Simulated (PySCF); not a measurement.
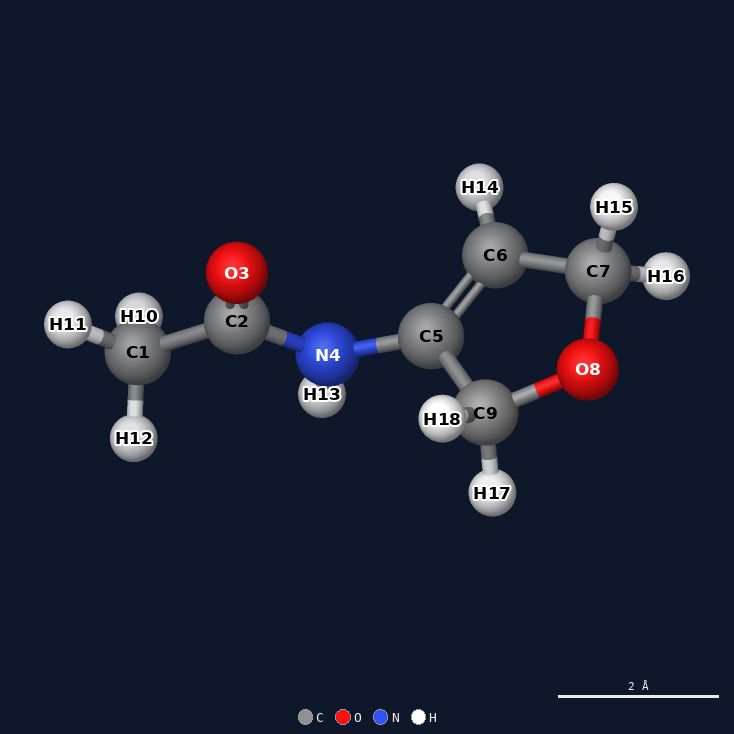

Numbered structure. Geometry: an image of a reaction path computed with GFN2-xTB, not a minimum.

Give these bond angles: C1–C2–O3, C2–C1–H12, C2–N4–H13, C5–N4–H13, C5–C6–C7, C5–C6–H14, C5–C9–O8, C5–C9–H17, C6–C5–C9, O8–C7–H16, O8–C9–H17, O8–C9–H18.

| angle | degrees |
| --- | --- |
| C1–C2–O3 | 124.4 |
| C2–C1–H12 | 110.0 |
| C2–N4–H13 | 118.9 |
| C5–N4–H13 | 117.0 |
| C5–C6–C7 | 109.4 |
| C5–C6–H14 | 127.7 |
| C5–C9–O8 | 105.0 |
| C5–C9–H17 | 112.1 |
| C6–C5–C9 | 109.6 |
| O8–C7–H16 | 108.9 |
| O8–C9–H17 | 109.5 |
| O8–C9–H18 | 110.3 |

The PBE0/pcSseg-1 NMR shielding run behind this (18 atoms in its input) took 47 s of wall time on one thread of Arm Neoverse N1, with a peak memory of 0.9 GiB. The host was shared with other jobs.
